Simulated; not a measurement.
# LiC₁₂: what the fields show

```
C Li
1.0
    -4.27677    0.00000   -0.00696
     0.00000   -7.40741    0.00000
     1.43710    0.00000    6.88119
C Li
24 2
Direct
  0.25609 0.50000 0.26434
  0.75609 0.00000 0.26434
  0.25605 0.83335 0.26440
  0.75605 0.33335 0.26440
  0.75605 0.66665 0.26440
  0.25605 0.16665 0.26440
  0.92268 0.50000 0.26417
  0.42268 0.00000 0.26417
  0.42273 0.66665 0.26420
  0.92273 0.16665 0.26420
  0.92273 0.83335 0.26420
  0.42273 0.33335 0.26420
  0.07732 0.50000 0.73583
  0.57732 0.00000 0.73583
  0.07727 0.83335 0.73580
  0.57727 0.33335 0.73580
  0.57727 0.66665 0.73580
  0.07727 0.16665 0.73580
  0.74391 0.50000 0.73566
  0.24391 0.00000 0.73566
  0.24395 0.66665 0.73560
  0.74395 0.16665 0.73560
  0.74395 0.83335 0.73560
  0.24395 0.33335 0.73560
  0.50000 0.50000 0.00000
  0.00000 0.00000 0.00000
```

Space group C2/m; a generated structure, not necessarily the stable one; computed without spin polarisation.

Theory: DFT PBEsol+D3(BJ), scalar-relativistic, plane waves, PAW.

Core electrons are frozen (PAW), and the valence fields are smoothed inside the atomic spheres.

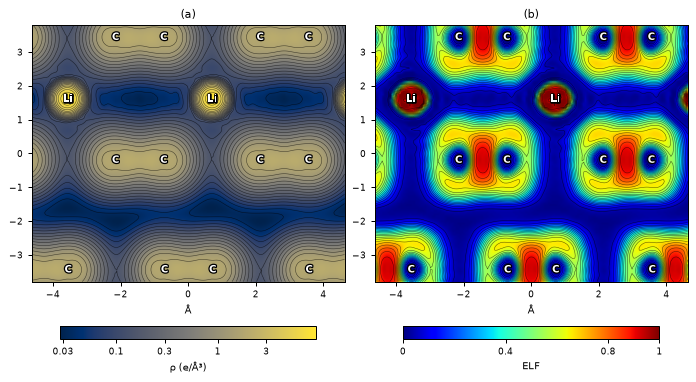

Figure 1. (a) valence electron density; (b) electron localisation function on the (010) plane of the conventional cell.

### What does the map show?

The section cuts through C and Li sites.
C–C (1.43 Å): the density is about 2 e/Å³ at the midpoint; the ELF peaks at about 0.95 between the atoms.
Li–C (2.31 Å): ρ at the midpoint is about 0.22 e/Å³; the ELF peaks at about 0.65 in the valence shell of C, 0.7 Å from its nucleus, and is about 0.35 at the midpoint.
Between the atoms the lowest density in this plane is 0.03 e/Å³.
The features right at Li lie inside the PAW spheres, where the map follows smoothed inner orbitals and isn't to be read closely.

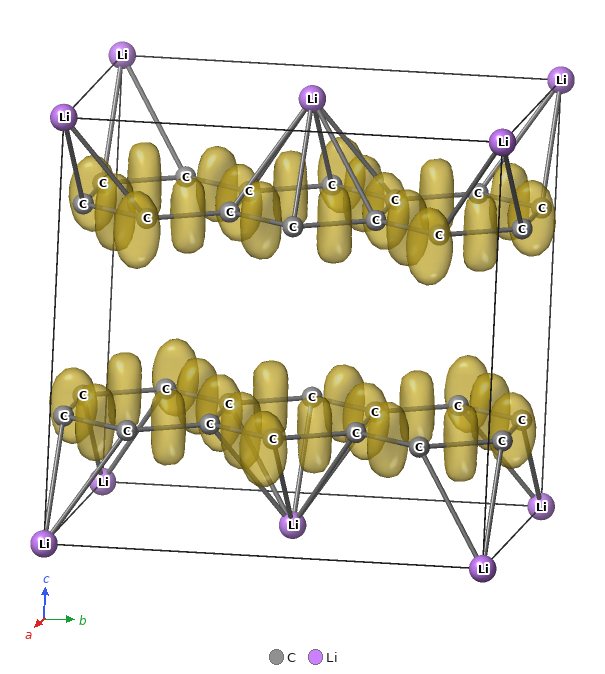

Figure 2. Isosurface of the electron localisation function at 0.8 (yellow), seen slightly off an axis. Core shells and regions of very low density are left out. Sticks mark near contacts.

### Describe the localisation domains.

At this value the surface marks out 36 regions between bonded C–C atoms, counted in one cell of 26 atoms. Regions shared between cells count once.

### Does the calculation give a band gap?

It is metallic or semimetallic at this level of theory: no gap opens.

Timing: the PBEsol+D3(BJ) cell relaxation behind this (13 atoms in its input) took 3 min of wall time on 2 threads of AMD EPYC 9R45 (Zen 5), with a peak memory of 1.5 GiB. Command: `dft run input.yaml --threads 2 --pin off --max-ram 8192MiB --backend cpu --events-out ev --progress --plain --runs-dir out`. The host was shared, and the program was a development build.
